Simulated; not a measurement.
TiH2OBrCl3: several calculations on one system

**1. Relaxation**

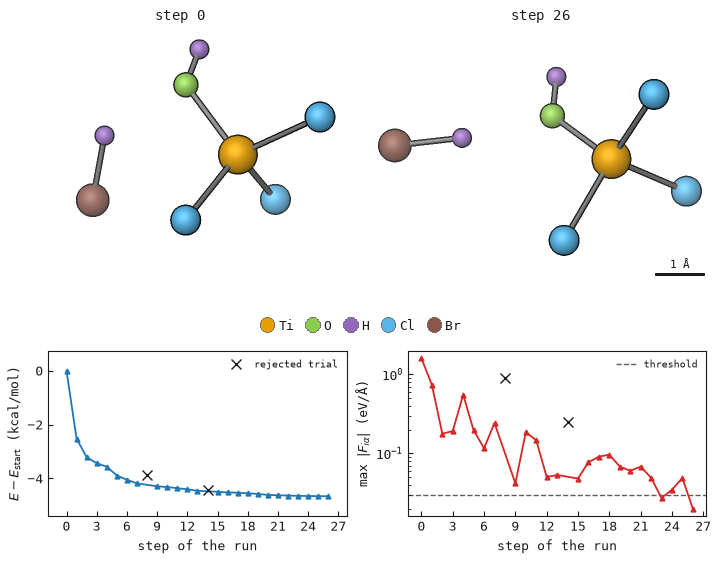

First and last geometry of a relaxation of TiH2OBrCl3, with the history of the run. Style: ball-and-stick. Shown at a tilt.

The run was meant to prepare an end point of a later path (reaction) calculation, from a guessed geometry; whether the relaxed structure still is that end point isn't judged here.

Computed with RKS PBE/def2-SVP. Settings: no spin polarisation; force threshold 0.03 eV/Å; at most 50 steps.

Q: What do the curves and the structures tell?

A: It converged. The largest move after the best rigid fit is that of the Br atom, 1.71 Å. By element the largest moves are Br 1.71 Å, Cl 1.15 Å, O 0.82 Å, H 0.74 Å, Ti 0.30 Å. Some distances before and after: O–Ti 1.867 → 1.786 Å, Br–H 1.506 → 1.451 Å, Cl–Ti 2.181 → 2.186 Å. Bond angles that change, for instance: Ti–O–H 124.5° → 130.5°, Cl–Ti–Cl 108.1° → 111.3°, Cl–Ti–Cl 114.1° → 111.2°. After 24 accepted moves (26 points after the start) the energy has fallen by 4.66 kcal/mol. The largest force component goes from 1.6 to 0.02 eV/Å. The line search rejected the trial steps at points 8, 14 of the run, counted from 0. The forces were under the threshold at step 23 (counted from 0), but the run went on from there. Cost: 67 s on 4 threads of Arm Neoverse V2, on a shared host, peak memory 0.24 GiB.

```json
{"step": "0", "E − E(0), kcal/mol": "0.00", "largest force component, eV/Å": "1.5995", "note": ""}
{"step": "1", "E − E(0), kcal/mol": "-2.52", "largest force component, eV/Å": "0.7383", "note": ""}
{"step": "2", "E − E(0), kcal/mol": "-3.21", "largest force component, eV/Å": "0.1775", "note": ""}
{"step": "3", "E − E(0), kcal/mol": "-3.43", "largest force component, eV/Å": "0.1918", "note": ""}
{"step": "4", "E − E(0), kcal/mol": "-3.57", "largest force component, eV/Å": "0.5522", "note": ""}
{"step": "5", "E − E(0), kcal/mol": "-3.89", "largest force component, eV/Å": "0.1962", "note": ""}
{"step": "6", "E − E(0), kcal/mol": "-4.05", "largest force component, eV/Å": "0.1162", "note": ""}
{"step": "7", "E − E(0), kcal/mol": "-4.18", "largest force component, eV/Å": "0.2425", "note": ""}
{"step": "8", "E − E(0), kcal/mol": "-3.88", "largest force component, eV/Å": "0.8920", "note": "rejected"}
{"step": "9", "E − E(0), kcal/mol": "-4.29", "largest force component, eV/Å": "0.0418", "note": ""}
{"step": "10", "E − E(0), kcal/mol": "-4.32", "largest force component, eV/Å": "0.1862", "note": ""}
{"step": "11", "E − E(0), kcal/mol": "-4.36", "largest force component, eV/Å": "0.1462", "note": ""}
{"step": "12", "E − E(0), kcal/mol": "-4.40", "largest force component, eV/Å": "0.0503", "note": ""}
{"step": "13", "E − E(0), kcal/mol": "-4.46", "largest force component, eV/Å": "0.0533", "note": ""}
{"step": "14", "E − E(0), kcal/mol": "-4.43", "largest force component, eV/Å": "0.2502", "note": "rejected"}
{"step": "15", "E − E(0), kcal/mol": "-4.50", "largest force component, eV/Å": "0.0481", "note": ""}
{"step": "16", "E − E(0), kcal/mol": "-4.52", "largest force component, eV/Å": "0.0774", "note": ""}
{"step": "17", "E − E(0), kcal/mol": "-4.53", "largest force component, eV/Å": "0.0909", "note": ""}
{"step": "18", "E − E(0), kcal/mol": "-4.55", "largest force component, eV/Å": "0.0964", "note": ""}
{"step": "19", "E − E(0), kcal/mol": "-4.57", "largest force component, eV/Å": "0.0683", "note": ""}
{"step": "20", "E − E(0), kcal/mol": "-4.61", "largest force component, eV/Å": "0.0604", "note": ""}
{"step": "21", "E − E(0), kcal/mol": "-4.62", "largest force component, eV/Å": "0.0679", "note": ""}
{"step": "22", "E − E(0), kcal/mol": "-4.64", "largest force component, eV/Å": "0.0493", "note": ""}
{"step": "23", "E − E(0), kcal/mol": "-4.65", "largest force component, eV/Å": "0.0272", "note": ""}
{"step": "24", "E − E(0), kcal/mol": "-4.65", "largest force component, eV/Å": "0.0347", "note": ""}
{"step": "25", "E − E(0), kcal/mol": "-4.65", "largest force component, eV/Å": "0.0489", "note": ""}
{"step": "26", "E − E(0), kcal/mol": "-4.66", "largest force component, eV/Å": "0.0199", "note": ""}
```

Limits of the set-up: the start holds two separate molecules, 2.2 Å apart at their closest, whose relative position is a soft coordinate and is computed without a dispersion correction.

**2. Relaxation**

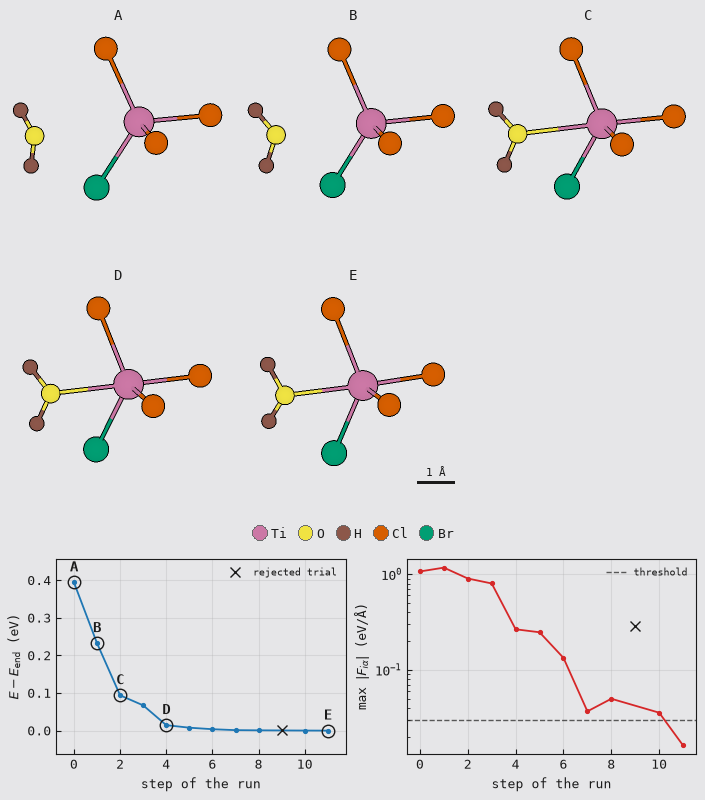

Frames of a relaxation of TiH2OBrCl3, marked on the history of the run. The picture is a ball-and-stick view, seen at a tilt.

The run was meant to prepare an end point of a later path (reaction) calculation, from a guessed geometry; whether the relaxed structure still is that end point isn't judged here.

The calculation used an electronic-structure code, RKS PBE/def2-SVP. Settings: no spin polarisation; force threshold 0.03 eV/Å; at most 50 steps.

Question: What happens along the run?

Answer: The O atom moves most after the best rigid fit: 0.49 Å. Largest moves by element: O 0.49 Å, H 0.38 Å, Ti 0.33 Å, Cl 0.33 Å, Br 0.19 Å. Among the contacts that change: O–Ti 3.107 → 2.299 Å, H–Ti 3.286 → 2.716 Å, H–Ti 3.224 → 2.741 Å, Br–Ti 2.510 → 2.407 Å. New bonds form, among them: O–Ti (3.11 → 2.30 Å). Bond angles that change, for instance: Cl–Ti–Br 114.1° → 121.6°, Cl–Ti–Cl 104.5° → 97.8°, Cl–Ti–Br 102.9° → 96.6°. Over 10 accepted moves (11 points after the start) the energy falls by 0.394 eV. The largest force component goes from 1.1 to 0.016 eV/Å. The line search rejected the trial step at point 9 of the run, counted from 0. From step 0 to 1: the O atom moves most (0.20 Å), energy −0.162 eV. From step 1 to 2: the O atom moves most (0.19 Å), energy −0.139 eV. From step 2 to 4: an H atom moves most (0.13 Å), energy −0.079 eV. From step 4 to 11: an H atom moves most (0.19 Å), energy −0.015 eV.

Limits of the set-up: the start holds two separate molecules, 2.8 Å apart at their closest, whose relative position is a soft coordinate and is computed without a dispersion correction.

**3. Path**

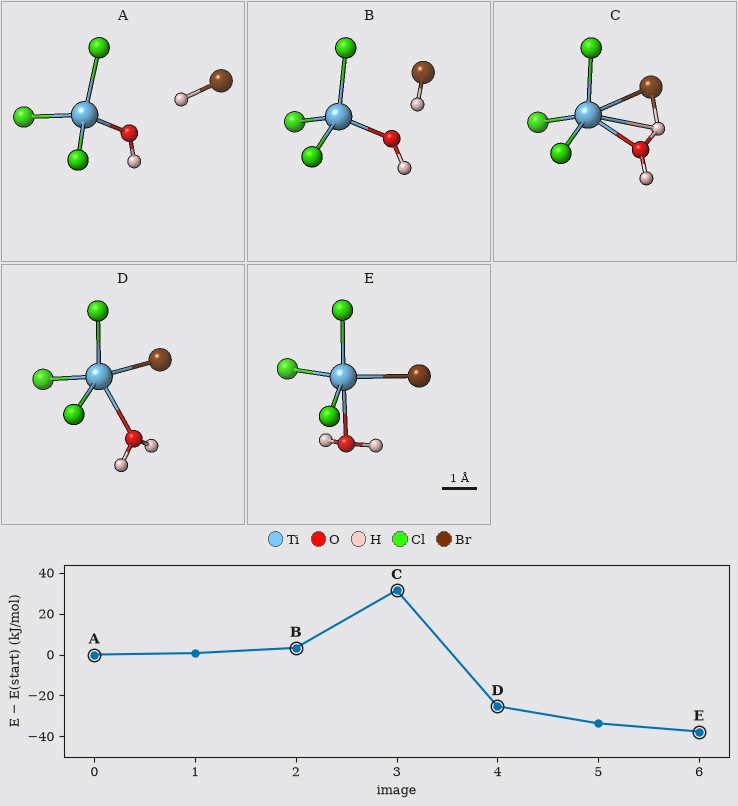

NEB run on TiH2OBrCl3. Images are numbered from 0 (start) to 6 (end). Frames A to E are images 0, 2, 3, 4, 6. The picture is a ball-and-stick view, seen at a tilt.

Method: RKS PBE/def2-SVP. Run with 5 movable images; climbing image; force threshold 0.05 eV/Å; iteration limit 60; starting path through a guess of the saddle point.

> Describe the mechanism and the energy profile.

The energy climbs by 31.5 kJ/mol to image 3 and then falls by 69.1 kJ/mol, so the end point sits at −37.6 kJ/mol. Breaking: Br–H (1.45 → 2.60 Å). Forming: H–O (1.96 → 0.98 Å), Br–Ti (4.78 → 2.41 Å). The band converged in 16 iterations, with a climbing image at the top. At the top, the vibrational analysis gives one imaginary mode (517i cm⁻¹), as a transition state must have.
